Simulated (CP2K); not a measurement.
**C5H12Si (SMILES C=C[Si](C)(C)C): AM1**

What is the vertical singlet–triplet gap of C5H12Si at AM1? 

Program for the calculation: CP2K 2026.2.

5 further runs of the same task are left out: 5 set aside as unsound or not needed.

**1. The structure to begin with**

The species is C5H12Si (18 atoms), meant as a singlet with charge 0. SMILES: `C=C[Si](C)(C)C`. The shape is that of a PBE0-D4/def2-TZVP optimisation. This is one conformer, not always the lowest.

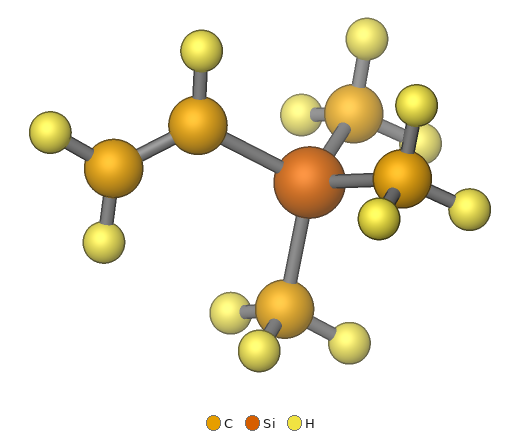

The structure, seen from a chosen angle (carbon amber, silicon orange, hydrogen yellow).

**2. The energy at AM1**

Input file qs.inp:

```
&GLOBAL
    PROJECT_NAME qs
    RUN_TYPE ENERGY
    PRINT_LEVEL MEDIUM
&END

&FORCE_EVAL
    METHOD QUICKSTEP
    &DFT
        &QS
            METHOD AM1
            EPS_DEFAULT 1.0E-10
            &SE
                &COULOMB
                    CUTOFF [angstrom] 50
                    RC_RANGE [angstrom] 0
                &END
                &EXCHANGE
                    CUTOFF [angstrom] 50
                    RC_RANGE [angstrom] 0
                &END
            &END
        &END
        # no periodic images
        &POISSON
            PERIODIC NONE
            POISSON_SOLVER ANALYTIC
        &END
        &SCF
            SCF_GUESS ATOMIC
            EPS_SCF 1.0E-06
            MAX_SCF 100
            &DIAGONALIZATION
                ALGORITHM STANDARD
            &END
            &MIXING
                METHOD DIRECT_P_MIXING
                ALPHA 0.4
            &END
        &END
        # extra output
        &PRINT
            &MOMENTS
                PERIODIC F
                REFERENCE COM
                MAX_MOMENT 1
            &END
            &MO ON
                ENERGIES T
                OCCUPATION_NUMBERS T
                NDIGITS 6
                &EACH
                    QS_SCF 0
                &END
                ADD_LAST NUMERIC
            &END
            &HIRSHFELD OFF
            &END
        &END
    &END
    # atoms, cell and kinds
    &SUBSYS
        # box in angstrom
        &CELL
            ABC 21.7 20.3 20.8
            PERIODIC NONE
        &END
        &COORD
            C      9.061870     9.298965    10.929950
            C      9.925340     9.901275    10.116600
            Si    11.775350     9.957805    10.377600
            C     12.219110     9.042545    11.950120
            C     12.316660    11.749165    10.501170
            C     12.620470     9.157365     8.907100
            H      7.991500     9.289485    10.740840
            H      9.387110     8.783255    11.829600
            H      9.516350    10.396465     9.234350
            H     11.743880     9.494545    12.824490
            H     13.300390     9.066905    12.110820
            H     11.914780     7.993835    11.902620
            H     11.847250    12.243135    11.355560
            H     13.401110    11.823635    10.621080
            H     12.042330    12.306165     9.601200
            H     12.332900     8.107245     8.812730
            H     12.351180     9.662395     7.975510
            H     13.708500     9.202505     9.007770
        &END
    &END
&END
```

The run is started by

```sh
$ OMP_NUM_THREADS=1 cp2k.psmp qs.inp > qs.out
```

The log of the run:

```text
CP2K| version string:                                       CP2K version 2026.2
[...]
 GLOBAL| Method name                                                        CP2K
[...]
 GLOBAL| Run type                                                         ENERGY
[...]
                             - Atoms:                                         18
[...]
                             - Spherical basis functions:                     36
[...]
 Number of electrons:                                                         36
[...]
     1 P_Mix/Diag. 0.40E+00    0.0     0.86324727       -22.1000646801 -2.21E+01
[...]
    15 DIIS/Diag.  0.25E-06    0.0     0.00000069       -32.7067006881 -2.72E-11
  *** SCF run converged in    15 steps ***
  Core-core repulsion energy [eV]:                           2947.61065349351338
  Core Hamiltonian energy [eV]:                             -1351.85444834322493
  Two-electron integral energy [eV]:                        -4971.50158451051811
  Electronic energy [eV]:                                   -3837.60524059848422
  Total energy [eV]:                                         -889.99458710497061
  Atomic reference energy [eV]:                               888.70280337867007
  Heat of formation [kcal/mol]:                               -29.78924276901846
[...]
 SE_DIPOLE| Moment [Debye]         -0.05574983       0.07673421      -0.13524085
 SE_DIPOLE| Derivative [a.u.]       0.00000000       0.00000000       0.00000000
 ENERGY| Total FORCE_EVAL ( QS ) energy [hartree]            -32.706700688084844
[...]
```

Wall time 1.2 s (1 thread of Intel Xeon at 2.70GHz, shared host); peak memory 0.19 GiB.

**3. The triplet at the same level**

Input file qs.inp:

```
&GLOBAL
  PROJECT qs
  RUN_TYPE ENERGY
  PRINT_LEVEL MEDIUM
&END GLOBAL

&FORCE_EVAL
  METHOD QUICKSTEP
  &DFT
    CHARGE 0
    MULTIPLICITY 3
    UNRESTRICTED_KOHN_SHAM T
    &QS
      METHOD AM1
      EPS_DEFAULT 1.0E-10
      &SE
        &COULOMB
          CUTOFF [angstrom] 50
          RC_RANGE [angstrom] 0
        &END COULOMB
        &EXCHANGE
          CUTOFF [angstrom] 50
          RC_RANGE [angstrom] 0
        &END EXCHANGE
      &END SE
    &END QS
    &POISSON
      PERIODIC NONE
      POISSON_SOLVER ANALYTIC
    &END POISSON
    &SCF
      SCF_GUESS ATOMIC
      EPS_SCF 1.0E-06
      MAX_SCF 100
      &DIAGONALIZATION
        ALGORITHM STANDARD
      &END DIAGONALIZATION
      &MIXING
        METHOD DIRECT_P_MIXING
        ALPHA 0.4
      &END MIXING
    &END SCF
    &PRINT
      &MOMENTS
        PERIODIC F
        REFERENCE COM
        MAX_MOMENT 1
      &END MOMENTS
      &MO ON
        ENERGIES T
        OCCUPATION_NUMBERS T
        NDIGITS 6
        &EACH
          QS_SCF 0
        &END EACH
        ADD_LAST NUMERIC
      &END MO
      &HIRSHFELD OFF
      &END HIRSHFELD
    &END PRINT
  &END DFT
  &SUBSYS
    &CELL
      ABC [angstrom] 21.7 20.3 20.8
      PERIODIC NONE
    &END CELL
    &COORD
      C      9.061870     9.298965    10.929950
      C      9.925340     9.901275    10.116600
      Si    11.775350     9.957805    10.377600
      C     12.219110     9.042545    11.950120
      C     12.316660    11.749165    10.501170
      C     12.620470     9.157365     8.907100
      H      7.991500     9.289485    10.740840
      H      9.387110     8.783255    11.829600
      H      9.516350    10.396465     9.234350
      H     11.743880     9.494545    12.824490
      H     13.300390     9.066905    12.110820
      H     11.914780     7.993835    11.902620
      H     11.847250    12.243135    11.355560
      H     13.401110    11.823635    10.621080
      H     12.042330    12.306165     9.601200
      H     12.332900     8.107245     8.812730
      H     12.351180     9.662395     7.975510
      H     13.708500     9.202505     9.007770
    &END COORD
  &END SUBSYS
&END FORCE_EVAL
```

The run is started by

```sh
$ OMP_NUM_THREADS=1 cp2k.psmp qs.inp > qs.out
```

The log of the run:

```text
CP2K| version string:                                       CP2K version 2026.2
[...]
 GLOBAL| Method name                                                        CP2K
[...]
 GLOBAL| Run type                                                         ENERGY
[...]
                             - Atoms:                                         18
[...]
                             - Spherical basis functions:                     36
[...]
 Number of electrons:                                                         19
[...]
     1 P_Mix/Diag. 0.40E+00    0.0     0.43528333       -22.1000646801 -2.21E+01
[...]
    25 DIIS/Diag.  0.97E-06    0.0     0.00000092       -32.5392474648 -1.07E-10
  *** SCF run converged in    25 steps ***
  Core-core repulsion energy [eV]:                           2947.61065349351338
  Core Hamiltonian energy [eV]:                             -1360.88850403750757
  Two-electron integral energy [eV]:                        -4944.32020524994914
  Electronic energy [eV]:                                   -3833.04860666248260
  Total energy [eV]:                                         -885.43795316896887
  Atomic reference energy [eV]:                               888.70280337867007
  Heat of formation [kcal/mol]:                                75.28924038995270
[...]
 SE_DIPOLE| Moment [Debye]         -1.49920192      -0.33156983       0.25272324
 SE_DIPOLE| Derivative [a.u.]       0.00000000       0.00000000       0.00000000
 ENERGY| Total FORCE_EVAL ( QS ) energy [hartree]            -32.539247464830126
[...]
```

Run time: 1.2 s. Hardware: 1 thread of Intel Xeon at 2.70GHz, shared host; peak memory 0.19 GiB.

**4. Outcome**

Level: AM1.

| quantity | value |
| --- | --- |
| singlet: total energy | -32.70670 Eh |
| singlet: dipole moment | 0.17 D |
| singlet: HOMO energy | -10.22 eV |
| singlet: heat of formation | -29.8 kcal/mol |
| triplet: total energy | -32.53925 Eh |
| triplet: dipole moment | 1.56 D |
| triplet: HOMO energy (highest over α and β) | -6.31 eV |
| triplet: heat of formation | 75.3 kcal/mol |
| vertical energy of the triplet above the singlet | 4.557 eV |

In words: At this shape the triplet lies 4.56 eV (440 kJ/mol) above the singlet.
